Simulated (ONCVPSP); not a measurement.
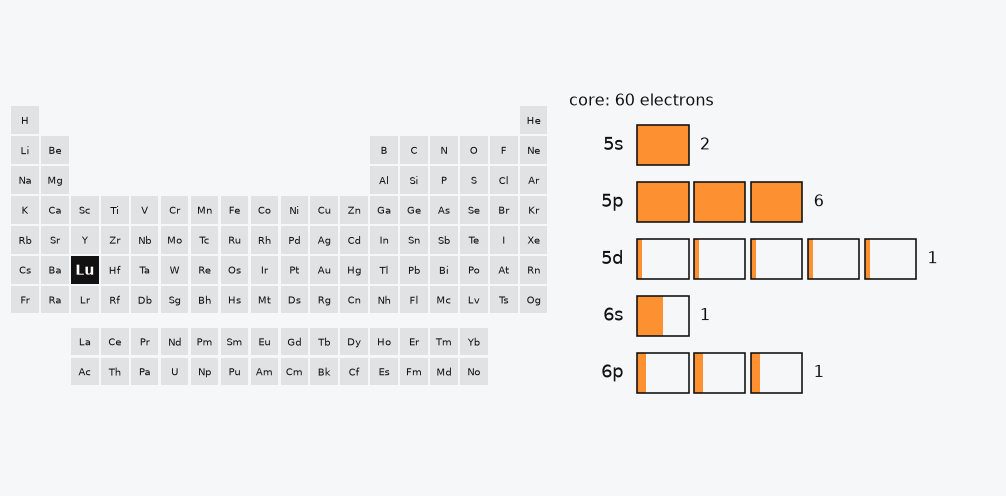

Fig. 1: Left, the place of lutetium in the periodic table; right, the valence shells of the reference configuration: a box for each of the 2l + 1 orbitals, shaded by the share of the shell that is filled, with the electron count at the right.

## Pseudopotential generation for Lu (part 1 of 2)

System: lutetium (Lu, Z = 71), core [Kr] 4d10 4f14, reference valence 5s2 5p6 5d1 6s1 6p1, valence charge 11.
Method: ONCV potential, PBE, fully relativistic, made with ONCVPSP 4.0.1.

**Input**
```
# ATOM AND REFERENCE CONFIGURATION
# atsym  z   nc   nv     iexc    psfile
  Lu 71.00   10    5        4      upf
#
#   n    l    f
    1    0    2.00
    2    0    2.00
    2    1    6.00
    3    0    2.00
    3    1    6.00
    3    2   10.00
    4    0    2.00
    4    1    6.00
    4    2   10.00
    4    3   14.00
    5    0    2.00
    5    1    6.00
    5    2    1.00
    6    0    1.00
    6    1    1.00
#
# PSEUDOPOTENTIAL AND OPTIMIZATION
# lmax
    2
#
#   l,   rc,      ep,       ncon, nbas, qcut
    0    2.00    0.00    3    7    5.10
    1    2.65    0.00    4    7    5.50
    2    3.50    0.00    4    8    3.70
#
# LOCAL POTENTIAL
# lloc, lpopt,  rc(5),   dvloc0
    4    5    1.45    4.00
#
# VANDERBILT-KLEINMAN-BYLANDER PROJECTORs
# l, nproj, debl
    0    2    3.00
    1    2    2.50
    2    1    3.80
#
# MODEL CORE CHARGE
# icmod, fcfact, rcfact
    0    0.00    0.00
#
# LOG DERIVATIVE ANALYSIS
# epsh1, epsh2, depsh
   -4.00    5.00    0.02
#
# OUTPUT GRID
# rlmax, drl
    6.00    0.01
#
# TEST CONFIGURATIONS
# ncnf
    4
# nvcnf
#   n    l    f
    5
    5    0    2.00
    5    1    6.00
    5    2    1.00
    6    0    2.00
    6    1    0.00
#
    5
    5    0    2.00
    5    1    6.00
    5    2    1.00
    6    0    1.00
    6    1    0.00
#
    5
    5    0    2.00
    5    1    6.00
    5    2    1.00
    6    0    0.00
    6    1    0.00
#
    5
    5    0    2.00
    5    1    5.00
    5    2    1.00
    6    0    2.00
    6    1    0.00
#
```

Hardware: 1 CPU thread, shared host.

Run as:
```bash
oncvpspr.x < Lu.dat > Lu.out
```

**Output (extracts)**
```
ONCVPSP  (Optimized Norm-Conservinng Vanderbilt PSeudopotential)
relativistic version 4.0.1

#   n    l    f        energy (Ha)
    1    0    2.00    -2.3213075D+03
    2    0    2.00    -3.9493163D+02
    2    1    6.00    -3.3583563D+02    -3.7690736D+02
    3    0    2.00    -8.9536588D+01
    3    1    6.00    -7.2812608D+01    -8.1573176D+01
    3    2   10.00    -5.7402476D+01    -5.9314842D+01
    4    0    2.00    -1.7866231D+01
    4    1    6.00    -1.2632064D+01    -1.4625058D+01
    4    2   10.00    -6.9447412D+00    -7.3085358D+00
    4    3   14.00    -3.8048241D-01    -4.3643879D-01
    5    0    2.00    -2.2921325D+00
    5    1    6.00    -1.1446026D+00    -1.3976105D+00
    5    2    1.00    -9.9129140D-02    -1.1211042D-01
    6    0    1.00    -2.0195415D-01
    6    1    1.00    -6.8916451D-02    -8.2484747D-02

Reference configufation results
  iterations    39
  all-electron total energy (Ha)   -1.45809634D+04

Begin loop to  construct optimized pseudo wave functions
and semi-local pseudopoentials for all angular momenta

Calculating optimized projector #   1

 for l=   0

    Fraction of norm inside rc  0.967011
    Optimizing pswf for qcut=   5.10 a_B^-1,  ecut=  13.02 Ha
    Residual kinetic energy error=  1.72D-05 Ha

    Energy error per electron        Cutoff
         Ha          eV             Ha
         0.01000     0.27211        3.82
         0.00100     0.02721        7.38
         0.00010     0.00272       10.93
         0.00001     0.00027       22.33

Calculating optimized projector #   2

 for l=   0

    Fraction of norm inside rc  0.073718
    Optimizing pswf for qcut=   5.10 a_B^-1,  ecut=  13.02 Ha
    Residual kinetic energy error=  3.17D-05 Ha

    Energy error per electron        Cutoff
         Ha          eV             Ha
         0.01000     0.27211        3.23
         0.00100     0.02721        8.10
         0.00010     0.00272       11.53
         0.00001     0.00027       22.71

Calculating optimized projector #   1

 for l=   1

    Fraction of norm inside rc  0.975990
    Optimizing pswf for qcut=   5.50 a_B^-1,  ecut=  15.14 Ha
    Residual kinetic energy error=  8.67D-08 Ha

    Energy error per electron        Cutoff
         Ha          eV             Ha
         0.01000     0.27211        7.00
         0.00100     0.02721        9.22
         0.00010     0.00272       11.05
         0.00001     0.00027       12.67

Calculating optimized projector #   2

 for l=   1

    Fraction of norm inside rc  0.055634
    Optimizing pswf for qcut=   5.50 a_B^-1,  ecut=  15.14 Ha
    Residual kinetic energy error=  4.99D-09 Ha

    Energy error per electron        Cutoff
         Ha          eV             Ha
         0.01000     0.27211        4.43
         0.00100     0.02721        6.82
         0.00010     0.00272        8.92
         0.00001     0.00027       10.67

Calculating optimized projector #   1

 for l=   1

    Fraction of norm inside rc  0.987726
    Optimizing pswf for qcut=   5.50 a_B^-1,  ecut=  15.14 Ha
    Residual kinetic energy error=  2.47D-07 Ha

    Energy error per electron        Cutoff
         Ha          eV             Ha
         0.01000     0.27211        7.84
         0.00100     0.02721       10.03
         0.00010     0.00272       11.73
         0.00001     0.00027       13.17

Calculating optimized projector #   2

 for l=   1

    Fraction of norm inside rc  0.082099
    Optimizing pswf for qcut=   5.50 a_B^-1,  ecut=  15.14 Ha
    Residual kinetic energy error=  4.82D-08 Ha

    Energy error per electron        Cutoff
         Ha          eV             Ha
         0.01000     0.27211        5.29
         0.00100     0.02721        8.01
         0.00010     0.00272       10.22
         0.00001     0.00027       12.01

Calculating optimized projector #   1

 for l=   2

    Fraction of norm inside rc  0.752880
    Optimizing pswf for qcut=   3.70 a_B^-1,  ecut=   6.85 Ha
    Residual kinetic energy error=  5.47D-05 Ha

    Energy error per electron        Cutoff
         Ha          eV             Ha
         0.01000     0.27211        4.45
         0.00100     0.02721        5.53
         0.00010     0.00272        7.08
         0.00001     0.00027       16.21

Calculating optimized projector #   1

 for l=   2

    Fraction of norm inside rc  0.786430
    Optimizing pswf for qcut=   3.70 a_B^-1,  ecut=   6.85 Ha
    Residual kinetic energy error=  6.70D-05 Ha

    Energy error per electron        Cutoff
         Ha          eV             Ha
         0.01000     0.27211        4.55
         0.00100     0.02721        5.63
         0.00010     0.00272        7.26
         0.00001     0.00027       17.10

Construct Vanderbilt / Kleinmman-Bylander projectors

B matrix Hermiticity error, ll=  0  kap= -1
   1   2    2.1739D-04

  Orthonormal projector coefficients  4.1409E+00  1.1283E+00

B matrix Hermiticity error, ll=  1  kap= -2
   1   2    5.8163D-05

  Orthonormal projector coefficients  1.0860E+01  1.0653E+00

B matrix Hermiticity error, ll=  1  kap=  1
   1   2    8.3091D-05

  Orthonormal projector coefficients  1.2917E+00 -3.4372E-01

 Orthonormal scalar projector coefficients, l =  1
  7.3128E+00  1.0074E+00 -7.0448E-02  1.6155E-02

 Orthonormal spin-orbit projector coefficients, l =  1
  7.1269E+00  3.3429E-01 -2.1018E-01  6.6976E-02

 Orthonormal scalar projector coefficients, l =  2
 -4.1988E+00 -4.6569E-03

 Orthonormal spin-orbit projector coefficients, l =  2
 -7.2034E-01  1.8096E-02

Pseudoatom total energy  -41.711940

Diagnostic tests using Vanderbilt-Kleinman-Bylander pseudopotentials
  relativistic with J = L +/- 1/2 projectors

   l  kap   rcore       rmatch      e in        delta e    norm test   slope test

   0  -1   2.0112737   2.0723403  -2.2921325   0.0000171   1.0001086   1.0001019
   0  -1   2.0112737   2.0723403  -0.2019542   0.0000062   1.0000641   1.0000144

   1  -2   2.6642579   2.7451505  -1.1446026   0.0000063   0.9999392   0.9999387
   1   1   2.6642579   2.7451505  -1.3976105   0.0000010   1.0001321   1.0001230
   1  -2   2.6642579   2.7451505  -0.0689165   0.0000011   1.0000365   1.0000163
   1   1   2.6642579   2.7451505  -0.0824847   0.0000013   1.0000170   1.0000152

   2  -3   3.5081922   3.6147085  -0.0991291  -0.0000004   0.9999989   1.0000028
   2   2   3.5081922   3.6147085  -0.1121104  -0.0000001   1.0000006   0.9999967

Diagnostic tests using Vanderbilt-Kleinman-Bylander pseudopotentials
  relativistic with scalar and spin-orbit non-local projectors

   l  kap   rcore       rmatch      e in        delta e    norm test   slope test

   0  -1   2.0112737   2.0723403  -2.2921325   0.0000171   1.0001086   1.0001019
   0  -1   2.0112737   2.0723403  -0.2019542   0.0000062   1.0000641   1.0000144

   1  -2   2.6642579   2.7451505  -1.1446026   0.0000063   0.9999392   0.9999387
   1   1   2.6642579   2.7451505  -1.3976105   0.0000010   1.0001321   1.0001230
   1  -2   2.6642579   2.7451505  -0.0689165   0.0000011   1.0000365   1.0000163
   1   1   2.6642579   2.7451505  -0.0824847   0.0000013   1.0000170   1.0000152

   2  -3   3.5081922   3.6147085  -0.0991291  -0.0000004   0.9999989   1.0000028
   2   2   3.5081922   3.6147085  -0.1121104  -0.0000001   1.0000006   0.9999967

Ghost test for J = L + 1/2

 Testing for bound ghosts
   n   l    E NL Schr. Eq   E Basis Diag.   E Cutoff

   1   0       -2.292115       -2.292126     47.18
   2   0       -0.201948       -0.172633     47.18

   2   1       -1.144596       -1.144560     31.78
   3   1       -0.068915       -0.044749     31.78

       2                       -1.458958     20.99  WARNING - GHOST(-)
   3   2       -0.099130       -0.098808     20.99

 Testing for highly-localized positive-energy ghosts
       l    <radius>/rc     E Basis Diag.   E Cutoff

Ghost test for J = L - 1/2

 Testing for bound ghosts
   n   l    E NL Schr. Eq   E Basis Diag.   E Cutoff

   1   0       -2.292115       -2.292126     47.18
   2   0       -0.201948       -0.172633     47.18

   2   1       -1.397609       -1.397572     31.78
   3   1       -0.082483       -0.064652     31.78

   3   2       -0.112111       -0.111879     20.99

 Testing for highly-localized positive-energy ghosts
       l    <radius>/rc     E Basis Diag.   E Cutoff

       2        0.374893        0.158932     20.99  WARNING - GHOST(+)

Test configuration 0

   n   l kap    f        eae           eps        diff
   1   0  -1  2.0000-2321.30747664
   2   0  -1  2.0000 -394.93163439
   2   1  -2  4.0000 -335.83563485
   2   1   1  2.0000 -376.90735692
   3   0  -1  2.0000  -89.53658752
   3   1  -2  4.0000  -72.81260848
   3   1   1  2.0000  -81.57317639
   3   2  -3  6.0000  -57.40247590
   3   2   2  4.0000  -59.31484232
   4   0  -1  2.0000  -17.86623056
   4   1  -2  4.0000  -12.63206366
   4   1   1  2.0000  -14.62505803
   4   2  -3  6.0000   -6.94474119
   4   2   2  4.0000   -7.30853575
   4   3  -4  8.0000   -0.38048241
   4   3   3  6.0000   -0.43643879
   5   0  -1  2.0000   -2.29213246   -2.29211534    1.71E-05
   5   1  -2  4.0000   -1.14460265   -1.14459634    6.31E-06
   5   1   1  2.0000   -1.39761050   -1.39760948    1.02E-06
   5   2  -3  0.6000   -0.09912914   -0.09912954   -3.96E-07
   5   2   2  0.4000   -0.11211042   -0.11211052   -1.00E-07
   6   0  -1  1.0000   -0.20195415   -0.20194794    6.22E-06
   6   1  -2  0.6667   -0.06891645   -0.06891540    1.05E-06
   6   1   1  0.3333   -0.08248475   -0.08248346    1.28E-06

    Total energies and differences
      AE_ref= -1.45809634E+04  AE_tst= -1.45809634E+04  dif=  0.00E+00
      PS_ref= -4.17119402E+01  PS_tst= -4.17119402E+01  dif= -1.42E-14
      PSP excitation error=  1.42E-14

Test configuration 1

   n   l kap    f        eae           eps        diff
   1   0  -1  2.0000-2321.25399568
   2   0  -1  2.0000 -394.87894584
   2   1  -2  4.0000 -335.78294855
   2   1   1  2.0000 -376.85462257
   3   0  -1  2.0000  -89.48412913
   3   1  -2  4.0000  -72.76015320
   3   1   1  2.0000  -81.52070578
   3   2  -3  6.0000  -57.35001581
   3   2   2  4.0000  -59.26237787
   4   0  -1  2.0000  -17.81360906
   4   1  -2  4.0000  -12.57940568
   4   1   1  2.0000  -14.57243291
   4   2  -3  6.0000   -6.89208265
   4   2   2  4.0000   -7.25588505
   4   3  -4  8.0000   -0.32782712
   4   3   3  6.0000   -0.38376930
   5   0  -1  2.0000   -2.23886868   -2.23524015    3.63E-03
   5   1  -2  4.0000   -1.09183148   -1.08943935    2.39E-03
   5   1   1  2.0000   -1.34452092   -1.34175154    2.77E-03
   5   2  -3  0.6000   -0.05993264   -0.05994913   -1.65E-05
   5   2   2  0.4000   -0.07158545   -0.07161249   -2.70E-05
   6   0  -1  2.0000   -0.17126999   -0.17118754    8.24E-05
   6   1  -2  0.0000   -0.04623200   -0.04623200    0.00E+00
   6   1   1  0.0000   -0.05814357   -0.05814357    0.00E+00

    Total energies and differences
      AE_ref= -1.45809634E+04  AE_tst= -1.45810882E+04  dif= -1.25E-01
      PS_ref= -4.17119402E+01  PS_tst= -4.18368149E+01  dif= -1.25E-01
      PSP excitation error= -9.19E-06

Test configuration 2

   n   l kap    f        eae           eps        diff
   1   0  -1  2.0000-2321.50221007
   2   0  -1  2.0000 -395.12561701
   2   1  -2  4.0000 -336.02966918
   2   1   1  2.0000 -377.10145659
   3   0  -1  2.0000  -89.73034922
   3   1  -2  4.0000  -73.00637440
   3   1   1  2.0000  -81.76695569
   3   2  -3  6.0000  -57.59622340
   3   2   2  4.0000  -59.50859386
   4   0  -1  2.0000  -18.05994270
   4   1  -2  4.0000  -12.82577308
   4   1   1  2.0000  -14.81877057
   4   2  -3  6.0000   -7.13841718
   4   2   2  4.0000   -7.50221694
   4   3  -4  8.0000   -0.57406465
   4   3   3  6.0000   -0.63002560
   5   0  -1  2.0000   -2.48543109   -2.48735789   -1.93E-03
   5   1  -2  4.0000   -1.33837792   -1.33973486   -1.36E-03
   5   1   1  2.0000   -1.59118080   -1.59264380   -1.46E-03
   5   2  -3  0.6000   -0.28352433   -0.28423643   -7.12E-04
   5   2   2  0.4000   -0.29800785   -0.29884199   -8.34E-04
   6   0  -1  1.0000   -0.37516151   -0.37504472    1.17E-04
   6   1  -2  0.0000   -0.21553720   -0.21553720    0.00E+00
   6   1   1  0.0000   -0.23552199   -0.23552199    0.00E+00

    Total energies and differences
      AE_ref= -1.45809634E+04  AE_tst= -1.45808174E+04  dif=  1.46E-01
      PS_ref= -4.17119402E+01  PS_tst= -4.15661636E+01  dif=  1.46E-01
      PSP excitation error=  1.43E-04

Test configuration 3
```

(Continued in part 2.) Outcome of the run: generated, with a ghost state.

Timing: the ONCVPSP run behind this needed 6.2 s (wall time) on one thread (processor not recorded).
